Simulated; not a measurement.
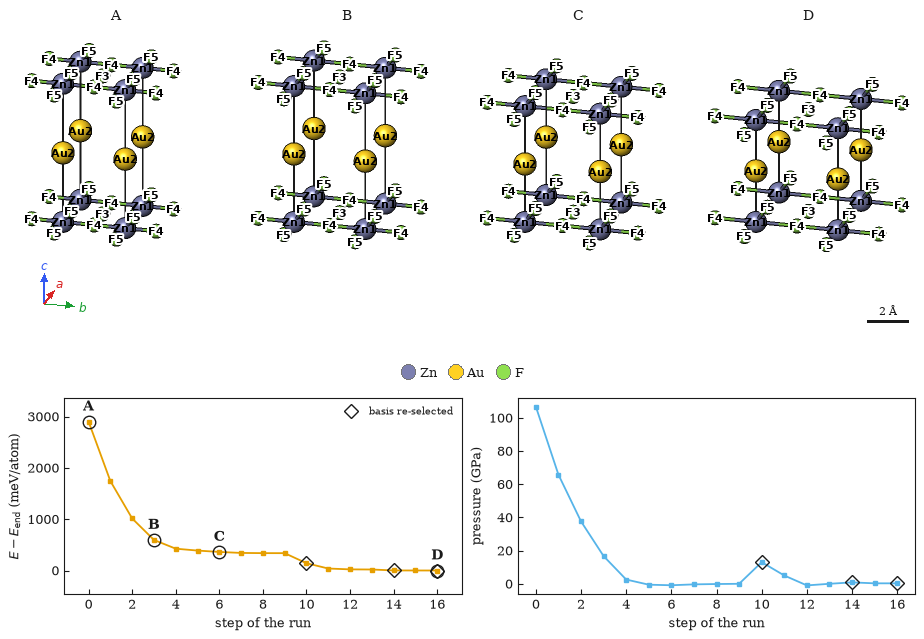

Frames of a relaxation of crystalline ZnAuF₃ (a generated structure, set up in P4/mmm) (coarse preliminary run), marked on the history of the run. The picture is a ball-and-stick view of the cell of the calculation, seen from a free direction.

The calculation used DFT PBE, scalar-relativistic, plane waves, PAW.

The input:
```yaml
crystal:
  lattice:
    - [3.16547121, 0.0, 0.0]
    - [0.0, 3.16547121, 0.0]
    - [0.0, 0.0, 7.23898991]
  atoms:
    - { symbol: Zn, position: [0.0, 0.0, 0.0] }
    - { symbol: Au, position: [0.0, 0.0, 0.5] }
    - { symbol: F, position: [0.5, 0.5, 0.0] }
    - { symbol: F, position: [0.0, 0.5, 0.0] }
    - { symbol: F, position: [0.5, 0.0, 0.0] }
basis:
  ecutwfc: 420
kpoints:
  mp_grid: { grid: [6, 6, 4] }
hamiltonian:
  xc: pbe
scf:
  occupations: { method: gaussian, width: 0.1 }
  lower_state_search: "off"
output:
  forces: true
  stress: true
  eigenvalues: true
relax:
  adjacent_minimum: "off"
  f_tol: 0.04
  max_steps: 70
  cell: { stress_tol: 0.4 }
```

Run as
```bash
dft run input.yaml --threads 1 --pin off --max-ram 2560MiB --backend cpu --events-out ev --progress --plain --runs-dir out
```

What happens along the run?

Answer. After 13 accepted moves (16 points after the start) the energy has fallen by 2902 meV per atom. All forces vanish by symmetry, so only the cell relaxes. Pressure: 106.72 GPa at the start and 0.29 GPa at the end. At 3 points the geometry stayed and the basis and grid were re-selected for the new cell (energy shift of 196 meV per atom at most each time). The atoms keep their places relative to the cell (all moves are under 0.005 Å). The volume changes by +28.3 %, with a = b 3.165 → 4.172 Å (+31.8 %), c 7.239 → 5.344 Å (−26.2 %). Near-neighbour distances that change, for instance: F3–F4 1.583 → 2.086 Å, Zn1–F4 1.583 → 2.086 Å. The space group stays P4/mmm (No. 123). Energy changes below include the shifts from bases selected anew. From step 0 to 3: volume +29.5 %, energy −2306 meV per atom. From step 3 to 6: volume −5.1 %, energy −234 meV per atom. From step 6 to 16: volume +4.4 %, energy −362 meV per atom.

The PBE cell relaxation behind this (5 atoms in its input) needed 59 s (wall time) on one thread of Intel Xeon Platinum 8488C (Sapphire Rapids), with a peak memory of 0.48 GiB. The host was shared with other jobs. The program was a development build.
